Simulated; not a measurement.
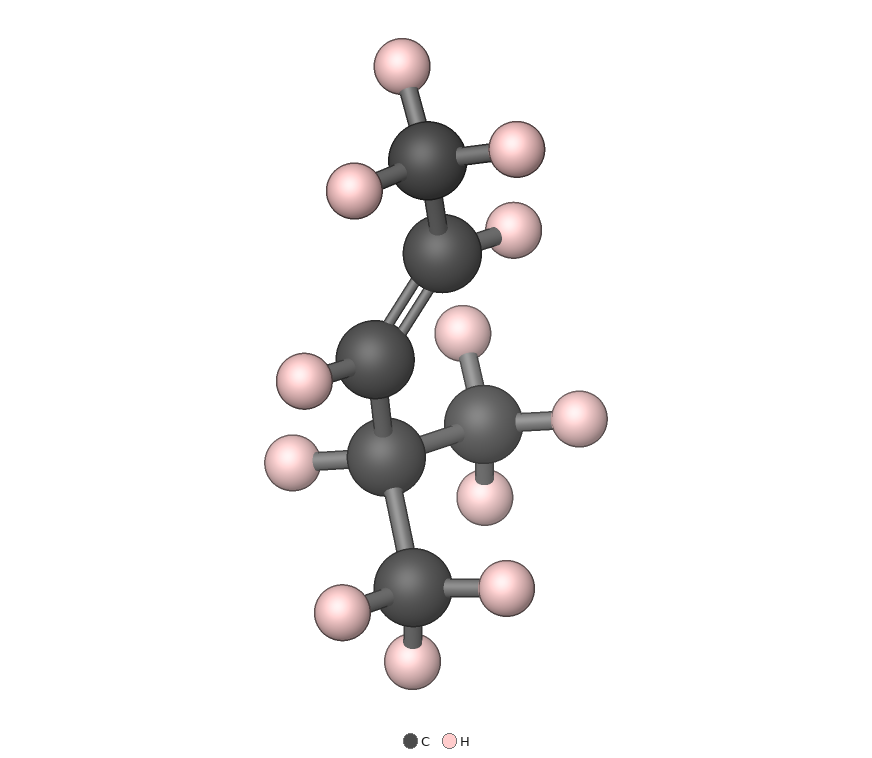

Starting geometry of the run.

Input:

```yaml
crystal:
  periodic: [false, false, false]
  atoms:
    - {symbol: C, position_ang: [2.785463, 0.500993, 0.222765]}
    - {symbol: C, position_ang: [1.308921, 0.439362, 0.418913]}
    - {symbol: C, position_ang: [0.517927, -0.494769, -0.094646]}
    - {symbol: C, position_ang: [-0.969933, -0.603098, 0.052877]}
    - {symbol: C, position_ang: [-1.629740, -0.628844, -1.325062]}
    - {symbol: C, position_ang: [-1.585274, 0.473771, 0.929295]}
    - {symbol: H, position_ang: [3.140173, -0.323164, -0.399729]}
    - {symbol: H, position_ang: [3.083077, 1.440516, -0.254285]}
    - {symbol: H, position_ang: [3.314232, 0.456468, 1.180590]}
    - {symbol: H, position_ang: [0.874495, 1.226321, 1.031520]}
    - {symbol: H, position_ang: [0.973946, -1.273186, -0.707738]}
    - {symbol: H, position_ang: [-1.171819, -1.576135, 0.524214]}
    - {symbol: H, position_ang: [-1.480611, 0.325563, -1.837788]}
    - {symbol: H, position_ang: [-1.206694, -1.415406, -1.954848]}
    - {symbol: H, position_ang: [-2.705155, -0.805450, -1.241082]}
    - {symbol: H, position_ang: [-1.429380, 1.466963, 0.498063]}
    - {symbol: H, position_ang: [-1.156984, 0.471129, 1.934205]}
    - {symbol: H, position_ang: [-2.662642, 0.318995, 1.022747]}
basis:
  gaussian: {orbitals: def2-SVP}
hamiltonian: {xc: {name: revPBE}, dispersion: d3bjatm}
md: {timestep: 1 fs, n_steps: 20, ensemble: nve, temperature: 500, initial_velocities: maxwell_boltzmann, seed: 180}
```

It was started with:

```sh
dft run in.yaml --threads 2 --pin off --events-out ev --progress --plain --max-ram 32768MiB --backend cpu
```

Result (its end):

```
mean field -6410.44015212 eV, -235.5793304382 hartree, gradient 2.7e-5 eV, S^2 0.000000; 1 other end points of the search recorded, 0 dependent functions left out
the calculation of the forces begins
reference -6410.44019969 eV, -235.5793321860 hartree; 24, 24 occupied and 120, 120 virtual orbitals, 1644 factors
md step    20: t =    20.00 fs  T =   230.5 K  F+E_penalty+E_count = -6411.41985543 eV  E_kin = 0.476787 eV  conserved = -6410.94306823 eV  (30 SCF iters, 3 dispersion substeps)
Total energy: -6411.41990299 eV, -235.6153356183 hartree
Atom 0 at     2.786215     0.448890     0.310260 Å, force    -0.595014    -1.162355     0.153489 eV/Å
Atom 1 at     1.293229     0.543242     0.402805 Å, force     0.786917     0.492514    -0.573714 eV/Å
Atom 2 at     0.565764    -0.425313    -0.177513 Å, force    -1.150259    -0.847501     0.047535 eV/Å
Atom 3 at    -0.930880    -0.644838     0.024498 Å, force    -0.011361     2.968888    -0.474943 eV/Å
Atom 4 at    -1.732860    -0.678264    -1.314515 Å, force     0.067473     0.585799     0.934606 eV/Å
Atom 5 at    -1.550296     0.487491     0.910242 Å, force     1.211209    -1.665311     2.091840 eV/Å
Atom 6 at     2.971320    -0.320409    -0.448261 Å, force     0.456420    -0.699058     0.139622 eV/Å
Atom 7 at     3.390675     1.254359    -0.048146 Å, force     0.359262     1.675066    -0.092858 eV/Å
Atom 8 at     3.117403     0.143961     1.318051 Å, force     0.611890    -0.154214     0.033075 eV/Å
Atom 9 at     0.893408     1.399493     0.978314 Å, force    -0.278680    -0.337467    -0.069946 eV/Å
Atom 10 at     1.039871    -1.291068    -0.733890 Å, force     0.010738     0.847520     0.337270 eV/Å
Atom 11 at    -0.979393    -1.554487     0.607710 Å, force    -0.499995    -1.127842     0.094552 eV/Å
Atom 12 at    -1.942989     0.313629    -1.814579 Å, force     0.561713    -0.399629     0.564949 eV/Å
Atom 13 at    -1.234040    -1.322393    -2.007180 Å, force     0.519931    -0.805155    -1.102988 eV/Å
Atom 14 at    -2.704383    -1.100618    -1.091388 Å, force    -0.887372    -0.436411     0.000151 eV/Å
Atom 15 at    -1.282048     1.477193     0.592624 Å, force    -0.058613     1.038479    -0.768601 eV/Å
Atom 16 at    -1.118543     0.441435     1.986280 Å, force    -0.460228    -0.105662    -1.159394 eV/Å
Atom 17 at    -2.624007     0.349687     1.032637 Å, force    -0.644029     0.132338    -0.154645 eV/Å
Dipole moment:    -0.000877    -0.032439     0.027128 e Å
```

Self-consistency was reached.

The run behind this (18 atoms in its input) took 74 s on 2 threads of AMD EPYC 7R13. The host was shared, and the program was a development build.
